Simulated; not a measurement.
# SnGeC (slab): what the fields show

The calculation's input:

```
crystal:
  lattice:
    - [4.3384064002, 0.0, 0.0]
    - [-2.1692032001, 3.7571701546, 0.0]
    - [0.0, 0.0, 17.7770937328]
  atoms:
    - { symbol: Ge, position: [0.3333333333, 0.6666666667, 0.2687218622] }
    - { symbol: Sn, position: [0.6666666667, 0.3333333333, 0.2250086578] }
    - { symbol: C, position: [1.1111111111, -0.1111111111, 0.409914795], spin: 2.0 }
basis:
  ecutwfc: 420
kpoints:
  mp_grid: { grid: [6, 6, 1] }
hamiltonian:
  xc: pbe
  pseudopotentials: { kind: paw, paw: { folder: soft_1 } }
  dispersion: d3bj
scf:
  occupations: { method: gaussian, width: 0.05 }
output:
  forces: true
  eigenvalues: true
  populations: true
  write_density: true
  write_potential: true
  elf: true
  volumetric_format: npy
magnetization:
  spin_polarized: true
efield:
  axis: 3
  dipole_correction: true
  ramp_width: 0.04
```

Command:

```sh
dft run input.yaml --threads 1 --pin off --max-ram 3072MiB --backend cpu --events-out ev --progress --plain --runs-dir out
```

A point of a scan over the structure, not its minimum; not relaxed (largest force 1.1 eV/Å); PAW files of the earlier set (soft_1); spin-polarised.

Method: DFT PBE+D3(BJ), scalar-relativistic, plane waves, PAW.

The density is the valence pseudo-density of a PAW calculation; it isn't the true density close to the nuclei.

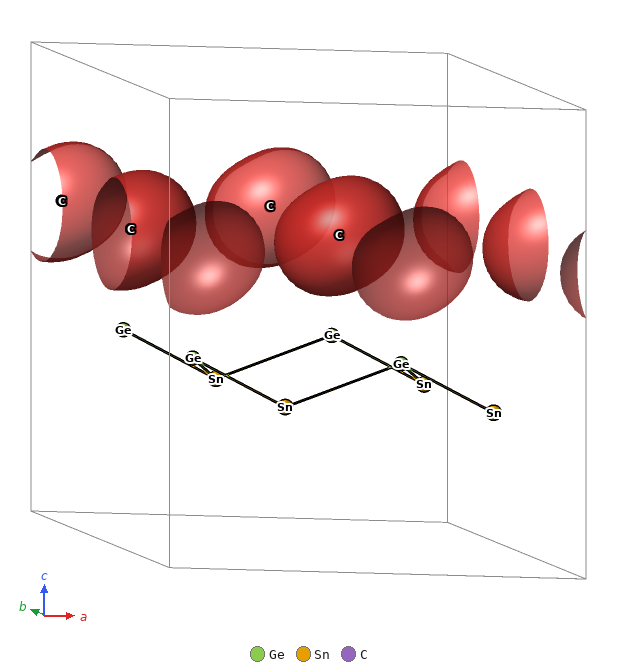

Figure 1. Isosurface of the magnetisation density (up minus down) at +0.04 e/Å³ (red), seen slightly off an axis. Sticks mark near contacts.

### Where is the spin, and how is it ordered?

The spin density sits on C: +1.6 μB in one cell of 3 atoms: a single local moment. The cell of the calculation (3 atoms) carries 1.9 μB of net spin moment.

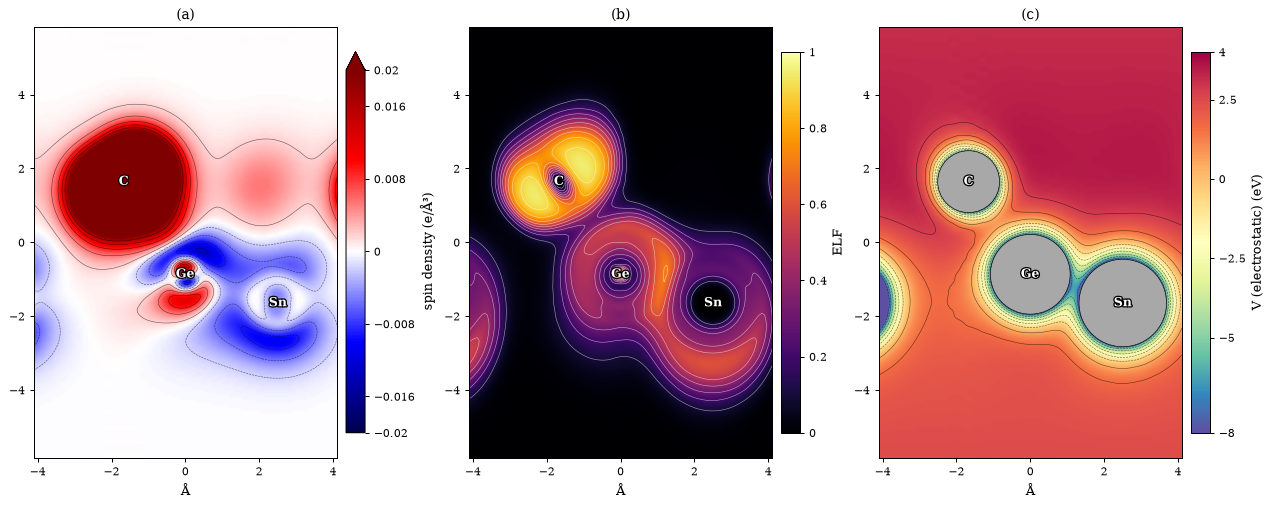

Figure 2. (a) magnetisation density (up minus down); (b) electron localisation function; (c) electrostatic potential energy of an electron on the (110) plane of the calculation cell, a cut from vacuum to vacuum. Grey discs cover the atomic cores in the potential map.

### Read the bonding off the picture.

- The section cuts through Ge, Sn and C sites.
- Sn–Ge (2.62 Å): the ELF peaks at about 0.70 between the atoms.
- Ge–C (3.01 Å): the ELF is about 0.35 at the midpoint.
- The features right at Ge lie inside the PAW spheres, where the map follows smoothed inner orbitals and isn't to be read closely.

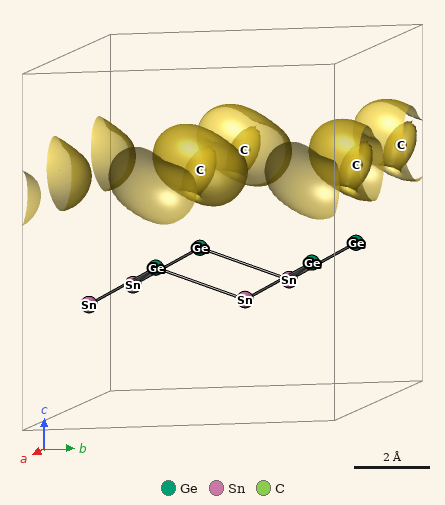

Figure 3. Isosurface of the ELF at 0.75 (yellow), seen slightly off an axis. Only the valence region is drawn (cores and ρ < 0.01 e/Å³ removed). Sticks mark near contacts.

### Identify the bonds, lone pairs and shells in this picture.

At this value the surface marks out one region wrapped around C (its valence shell), counted in one cell of 3 atoms. Counts are for one cell; the picture repeats the cell along the surface.

### Does the calculation give a band gap?

It is metallic or semimetallic at this level of theory: no gap opens.

Run time: the PBE+D3(BJ) single point behind this (3 atoms in its input) took 38 s of wall time on one thread of Arm Neoverse V1, with a peak memory of 0.49 GiB. The host was shared, so the time is rough. The program was a development build.
